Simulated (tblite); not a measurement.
Geometry relaxation of C₃H₁₀OSSi₂

The run: geometry relaxation of C₃H₁₀OSSi₂. Method and program: GFN2-xTB geometry optimisation, gas phase (tblite 0.8.0).

It belongs to a series of runs on one base structure; here: constitutional isomer.

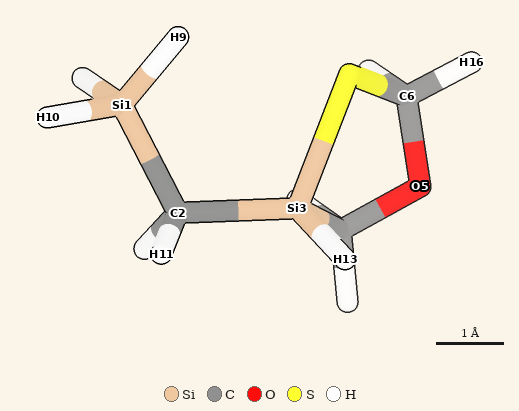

The structure as given in the input (stick view, seen at a tilt; atoms are numbered from 1 in the order of the input). Bond lengths as drawn: C–H 1.11 to 1.13 Å, C–O 1.38 Å, C–S 1.84 Å, C–Si 1.82 to 1.88 Å, H–Si 1.45 to 1.47 Å and S–Si 2.18 Å.

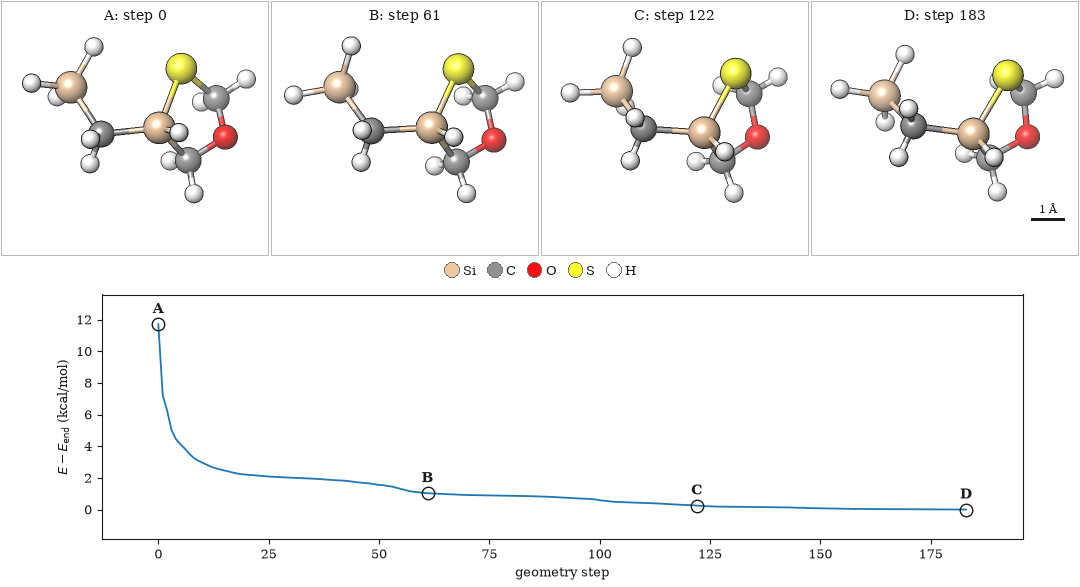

Frames of the relaxation (ball-and-stick view, seen at a tilt) above the curves, on which the letters mark them (steps are counted from 0).

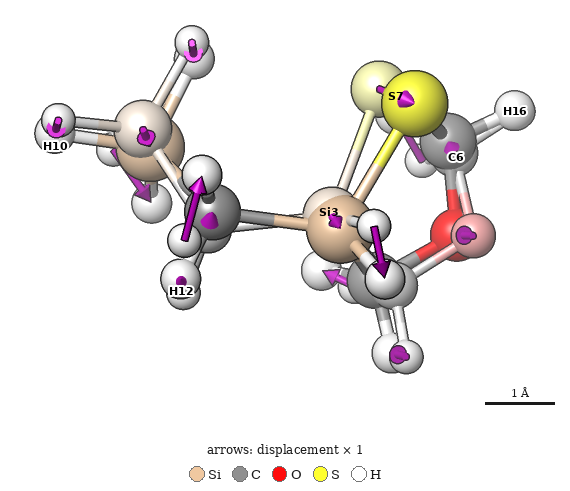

Start (faint) and end (solid) with the displacements as pink arrows, at true length (ball-and-stick view, seen at a tilt). The two geometries are laid on each other by the best rigid fit. The energy falls by 11.7 kcal/mol in 183 geometry steps. Largest force component: 2 eV/Å at the start, 0.008 eV/Å at the end. The largest move after the best rigid fit is that of H12, 1.08 Å. By element the largest moves are H 1.08 Å, S 0.94 Å, O 0.54 Å, C 0.47 Å, Si 0.45 Å. Among the contacts that change: C2–Si3 1.819 → 1.893 Å, Si1–C2 1.857 → 1.911 Å, C2–H12 1.132 → 1.089 Å, C4–O5 1.376 → 1.416 Å. Among the angles that change: O5–C4–H14 113.2° → 106.1°, Si3–C2–H12 114.0° → 108.4°, S7–C6–H17 111.5° → 106.0°. (Atoms are counted from 1 in the order of the input.)

These pictures come from the run below.

Input file
```
{"job": {"kind": "relax", "xc": "GFN2-xTB", "basis": "xTB"}, "charge": 0, "multiplicity": 1}
Si     2.413300     0.755600     0.713600
C      1.563900    -0.652800    -0.148200
Si    -0.131500    -0.314200    -0.714900
C     -1.463200    -1.178000     0.294400
O     -2.544100    -0.350700     0.091800
C     -2.339100     0.859500     0.722000
S     -0.878300     1.633200    -0.088100
H      2.398200     0.504100     2.160900
H      1.889000     2.064200     0.348700
H      3.825400     0.740600     0.315000
H      2.175200    -0.900900    -1.048600
H      1.655800    -1.571800     0.506200
H     -0.349100    -0.482800    -2.142000
H     -1.635900    -2.213700    -0.052600
H     -1.202700    -1.186100     1.377100
H     -3.189300     1.540300     0.486700
H     -2.194700     0.765700     1.817500
```

The first line tells a small driver script what to run in tblite; the rest is the geometry in Å.

Command:
```bash
OMP_NUM_THREADS=1 python <driver script> task.json out
```

Output
```
step      E/eV     max force
  0    -606.33086    2.756
  1    -606.52528    0.904
  2    -606.56768    0.668
  3    -606.62125    0.607
  4    -606.64577    0.394
  5    -606.65966    0.235
  6    -606.67162    0.252
  7    -606.68550    0.318
  8    -606.69702    0.263
  9    -606.70466    0.207
 10    -606.71035    0.175
 11    -606.71592    0.197
 12    -606.72132    0.199
 13    -606.72573    0.135
 14    -606.72883    0.121
 15    -606.73154    0.117
 16    -606.73451    0.168
 17    -606.73753    0.149
 18    -606.74011    0.123
 19    -606.74191    0.114
 20    -606.74307    0.074
 21    -606.74399    0.076
 22    -606.74491    0.077
 23    -606.74599    0.112
 24    -606.74716    0.108
 25    -606.74817    0.080
 26    -606.74887    0.056
 27    -606.74945    0.062
 28    -606.75007    0.070
 29    -606.75070    0.074
 30    -606.75120    0.057
 31    -606.75157    0.045
 32    -606.75198    0.059
 33    -606.75255    0.073
 34    -606.75325    0.073
 35    -606.75396    0.073
 36    -606.75464    0.065
 37    -606.75541    0.082
 38    -606.75640    0.100
 39    -606.75742    0.087
 40    -606.75813    0.062
 41    -606.75864    0.064
 42    -606.75935    0.092
 43    -606.76052    0.136
 44    -606.76217    0.147
 45    -606.76380    0.127
 46    -606.76503    0.078
 47    -606.76599    0.089
 48    -606.76722    0.136
 49    -606.76914    0.157
 50    -606.77125    0.176
 51    -606.77189    0.169
 52    -606.77427    0.099
 53    -606.77563    0.101
 54    -606.77911    0.174
 55    -606.78219    0.202
 56    -606.78542    0.171
 57    -606.78836    0.122
 58    -606.79016    0.111
 59    -606.79152    0.125
 60    -606.79261    0.088
 61    -606.79379    0.062
 62    -606.79447    0.071
 63    -606.79545    0.069
 64    -606.79597    0.048
 65    -606.79629    0.046
 66    -606.79661    0.050
 67    -606.79716    0.065
 68    -606.79781    0.071
 69    -606.79836    0.069
 70    -606.79874    0.039
 71    -606.79899    0.053
 72    -606.79923    0.041
 73    -606.79943    0.029
 74    -606.79957    0.028
 75    -606.79972    0.027
 76    -606.79993    0.034
 77    -606.80015    0.037
 78    -606.80035    0.032
 79    -606.80052    0.035
 80    -606.80072    0.031
 81    -606.80095    0.039
 82    -606.80120    0.040
 83    -606.80147    0.040
 84    -606.80178    0.047
 85    -606.80215    0.050
 86    -606.80256    0.056
 87    -606.80295    0.053
 88    -606.80341    0.054
 89    -606.80384    0.062
 90    -606.80457    0.071
 91    -606.80534    0.076
 92    -606.80611    0.067
 93    -606.80677    0.059
 94    -606.80741    0.063
 95    -606.80803    0.064
 96    -606.80865    0.062
 97    -606.80896    0.075
 98    -606.80988    0.085
 99    -606.81080    0.090
100    -606.81310    0.130
101    -606.81446    0.100
102    -606.81612    0.071
103    -606.81706    0.064
104    -606.81780    0.076
105    -606.81821    0.067
106    -606.81871    0.039
107    -606.81912    0.035
108    -606.81946    0.037
109    -606.81977    0.046
110    -606.82017    0.055
111    -606.82064    0.064
112    -606.82118    0.066
113    -606.82178    0.058
114    -606.82249    0.065
115    -606.82334    0.050
116    -606.82417    0.058
117    -606.82457    0.075
118    -606.82526    0.076
119    -606.82569    0.059
120    -606.82627    0.046
121    -606.82673    0.046
122    -606.82749    0.064
123    -606.82855    0.078
124    -606.82936    0.070
125    -606.82954    0.078
126    -606.83033    0.042
127    -606.83050    0.027
128    -606.83065    0.025
129    -606.83076    0.023
130    -606.83092    0.027
131    -606.83104    0.033
132    -606.83115    0.030
133    -606.83127    0.030
134    -606.83141    0.030
135    -606.83154    0.027
136    -606.83164    0.022
137    -606.83173    0.021
138    -606.83182    0.022
139    -606.83191    0.022
140    -606.83201    0.022
141    -606.83217    0.033
142    -606.83242    0.052
143    -606.83278    0.067
144    -606.83325    0.063
145    -606.83378    0.046
146    -606.83348    0.098
147    -606.83445    0.045
148    -606.83469    0.037
149    -606.83509    0.036
150    -606.83531    0.031
151    -606.83554    0.030
152    -606.83574    0.028
153    -606.83593    0.033
154    -606.83614    0.039
155    -606.83641    0.038
156    -606.83661    0.034
157    -606.83676    0.040
158    -606.83689    0.029
159    -606.83701    0.017
160    -606.83707    0.020
161    -606.83713    0.018
162    -606.83717    0.014
163    -606.83723    0.012
164    -606.83728    0.012
165    -606.83732    0.019
166    -606.83735    0.016
167    -606.83739    0.018
168    -606.83744    0.016
169    -606.83749    0.019
170    -606.83755    0.021
171    -606.83761    0.017
172    -606.83768    0.016
173    -606.83776    0.029
174    -606.83782    0.024
175    -606.83789    0.024
176    -606.83797    0.019
177    -606.83807    0.028
178    -606.83817    0.029
179    -606.83827    0.026
180    -606.83837    0.023
181    -606.83847    0.025
182    -606.83854    0.017
183    -606.83857    0.009
```

Trajectory as extended XYZ (Å, eV, eV/Å), 6 of the 184 frames kept, from step=0 to step=183
```
17
Properties=species:S:1:pos:R:3:forces:R:3 step=0 energy=-606.33086
Si    2.4133    0.7556    0.7136    1.0100   0.9170   0.7090
C     1.5639   -0.6528   -0.1482    1.8500  -2.0400  -0.1080
Si   -0.1315   -0.3142   -0.7149   -1.0260   0.8050  -0.3620
C    -1.4632   -1.1780    0.2944    1.1300  -1.0960   0.4770
O    -2.5441   -0.3507    0.0918   -1.8670   0.2690   0.4460
C    -2.3391    0.8595    0.7220   -0.5440   0.3090  -0.6840
S    -0.8783    1.6332   -0.0881    0.3420   0.0060   0.0380
H     2.3982    0.5041    2.1609   -0.1400   0.0850  -0.0340
H     1.8890    2.0642    0.3487   -0.0190  -0.0240   0.0380
H     3.8254    0.7406    0.3150    0.0440  -0.0390  -0.0150
H     2.1752   -0.9009   -1.0486   -0.4470   0.1210   0.5810
H     1.6558   -1.5718    0.5062   -0.2780   0.8670  -0.7020
H    -0.3491   -0.4828   -2.1420   -0.0990   0.0350  -0.1680
H    -1.6359   -2.2137   -0.0526   -0.3880   0.6120   0.2630
H    -1.2027   -1.1861    1.3771   -0.1130  -0.3380  -0.3130
H    -3.1893    1.5403    0.4867    0.4350  -0.5670   0.2880
H    -2.1947    0.7657    1.8175    0.1100   0.0770  -0.4550
17
Properties=species:S:1:pos:R:3:forces:R:3 step=37 energy=-606.75541
Si    2.5652    0.7831    0.7700   -0.0560  -0.0230  -0.0240
C     1.6173   -0.5925   -0.1729    0.0410   0.0270   0.0070
Si   -0.1764   -0.2872   -0.7107    0.0790  -0.0210   0.0080
C    -1.4974   -1.2288    0.3151   -0.0040   0.0030  -0.0140
O    -2.6588   -0.4183    0.2862   -0.0010  -0.0340  -0.0230
C    -2.3966    0.8647    0.6981   -0.0050  -0.0420   0.0090
S    -1.0134    1.6351   -0.2659   -0.0380   0.0380   0.0340
H     2.3470    0.6182    2.2096   -0.0130  -0.0170  -0.0030
H     2.1241    2.1072    0.3448    0.0070  -0.0150  -0.0330
H     3.9886    0.6058    0.4625   -0.0190   0.0010   0.0430
H     2.1730   -0.7973   -1.0863   -0.0200   0.0100  -0.0220
H     1.6676   -1.5134    0.4085   -0.0160   0.0180   0.0040
H    -0.3927   -0.5529   -2.1350   -0.0190   0.0150   0.0000
H    -1.7807   -2.1820   -0.1247   -0.0230  -0.0190   0.0160
H    -1.1840   -1.4038    1.3529    0.0100   0.0080   0.0130
H    -3.2902    1.4651    0.5333    0.0290   0.0130  -0.0170
H    -2.0997    0.9089    1.7539    0.0490   0.0380   0.0020
17
Properties=species:S:1:pos:R:3:forces:R:3 step=73 energy=-606.79943
Si    2.3947    0.7613    0.8112   -0.0160  -0.0220  -0.0060
C     1.6187   -0.5476   -0.3484   -0.0090   0.0110   0.0010
Si   -0.2038   -0.3133   -0.8133    0.0180   0.0140  -0.0060
C    -1.4078   -1.2364    0.3642   -0.0040   0.0110   0.0030
O    -2.5727   -0.4355    0.4464    0.0010   0.0060  -0.0060
C    -2.2757    0.8617    0.7827    0.0070  -0.0050  -0.0050
S    -1.0387    1.6150   -0.3735   -0.0080  -0.0210  -0.0180
H     1.6014    0.8806    2.0360   -0.0080  -0.0150   0.0160
H     2.4550    2.0385    0.1073    0.0080   0.0030   0.0070
H     3.7392    0.2953    1.1643   -0.0010   0.0150  -0.0090
H     2.1891   -0.5584   -1.2756    0.0000   0.0030   0.0160
H     1.7449   -1.5366    0.0917    0.0000   0.0040  -0.0080
H    -0.5130   -0.6316   -2.2083   -0.0170  -0.0040   0.0090
H    -1.7306   -2.2055   -0.0100   -0.0010   0.0040   0.0090
H    -0.9784   -1.3749    1.3661    0.0160  -0.0130   0.0030
H    -3.1882    1.4516    0.7109    0.0140   0.0020   0.0080
H    -1.8410    0.9479    1.7878    0.0010   0.0030  -0.0140
17
Properties=species:S:1:pos:R:3:forces:R:3 step=110 energy=-606.82017
Si    2.1837    0.6756    0.9253    0.0110   0.0020   0.0170
C     1.5854   -0.5097   -0.4497    0.0120  -0.0180   0.0000
Si   -0.2410   -0.3915   -0.9378   -0.0150  -0.0050   0.0150
C    -1.3212   -1.1998    0.4322    0.0050   0.0090   0.0040
O    -2.4525   -0.3709    0.6262    0.0040  -0.0070   0.0020
C    -2.1073    0.9521    0.7424    0.0050   0.0070  -0.0330
S    -1.1458    1.5410   -0.7277   -0.0040  -0.0070   0.0020
H     1.3707    0.4745    2.1315    0.0140   0.0090  -0.0110
H     2.0911    2.0590    0.4660   -0.0070  -0.0190   0.0130
H     3.5736    0.3274    1.2290    0.0030   0.0150   0.0120
H     2.1935   -0.3407   -1.3362   -0.0070   0.0050  -0.0110
H     1.7822   -1.5367   -0.1382    0.0200   0.0200  -0.0360
H    -0.5698   -0.8913   -2.2706   -0.0090  -0.0180   0.0050
H    -1.7014   -2.1849    0.1662   -0.0180   0.0420   0.0130
H    -0.7575   -1.2910    1.3719   -0.0160  -0.0020  -0.0060
H    -3.0206    1.5420    0.7971    0.0020   0.0050  -0.0290
H    -1.4701    1.1570    1.6118   -0.0010  -0.0380   0.0400
17
Properties=species:S:1:pos:R:3:forces:R:3 step=146 energy=-606.83348
Si    2.1399    0.5366    1.0263   -0.0280   0.0060   0.0550
C     1.6071   -0.4575   -0.5176    0.0120   0.0040  -0.0450
Si   -0.2442   -0.4939   -0.9179   -0.0160   0.0120  -0.0190
C    -1.3218   -1.1378    0.5402    0.0120   0.0120  -0.0180
O    -2.4365   -0.2713    0.6556    0.0030  -0.0030  -0.0140
C    -2.0702    1.0512    0.6120   -0.0020  -0.0100  -0.0120
S    -1.1487    1.4524   -0.9421    0.0130  -0.0630   0.0140
H     1.6316   -0.1483    2.2272    0.0380   0.0510  -0.0640
H     1.5990    1.8983    0.9589    0.0460  -0.0860   0.0130
H     3.6053    0.5758    1.0739   -0.0650  -0.0050   0.0000
H     2.1138   -0.0336   -1.3851    0.0010  -0.0220   0.0250
H     1.9583   -1.4864   -0.4361    0.0170   0.0460   0.0200
H    -0.5736   -1.1843   -2.1661   -0.0220   0.0300   0.0270
H    -1.7276   -2.1340    0.3672    0.0080   0.0430   0.0330
H    -0.7590   -1.1499    1.4840   -0.0050  -0.0030  -0.0190
H    -2.9732    1.6592    0.6188    0.0010  -0.0070   0.0050
H    -1.4072    1.3356    1.4404   -0.0120  -0.0030   0.0010
17
Properties=species:S:1:pos:R:3:forces:R:3 step=183 energy=-606.83857
Si    2.1920    0.4700    1.0375    0.0040   0.0000   0.0070
C     1.6251   -0.4316   -0.5493   -0.0030   0.0000   0.0060
Si   -0.2355   -0.4754   -0.8954   -0.0060  -0.0040  -0.0050
C    -1.2878   -1.0929    0.5881    0.0010   0.0030   0.0010
O    -2.4573   -0.2948    0.6151   -0.0050   0.0000  -0.0040
C    -2.1625    1.0443    0.5594   -0.0050   0.0000   0.0050
S    -1.1471    1.4643   -0.9298   -0.0010   0.0020   0.0010
H     1.7263   -0.2835    2.2083    0.0040   0.0020  -0.0060
H     1.6537    1.8286    1.0766    0.0020  -0.0030  -0.0050
H     3.6556    0.5093    1.0445   -0.0070   0.0000   0.0010
H     2.1030    0.0435   -1.4049    0.0060   0.0000   0.0020
H     1.9946   -1.4559   -0.5282    0.0000   0.0000  -0.0050
H    -0.6144   -1.1817   -2.1200    0.0020   0.0010  -0.0020
H    -1.6274   -2.1216    0.4879    0.0060   0.0020   0.0030
H    -0.7465   -0.9952    1.5388    0.0000  -0.0080   0.0050
H    -3.0959    1.5992    0.4833    0.0000   0.0030  -0.0020
H    -1.5829    1.3854    1.4277    0.0030   0.0010  -0.0020
```

Results in brief

```csv
quantity,value
outcome,converged
total energy,−606.8386 eV
hardware,"1 CPU thread, shared host"
wall time,1.6 s
peak memory,0.18 GiB
```

Hardware used: one thread of Arm Neoverse V1. The machine was shared with other jobs.
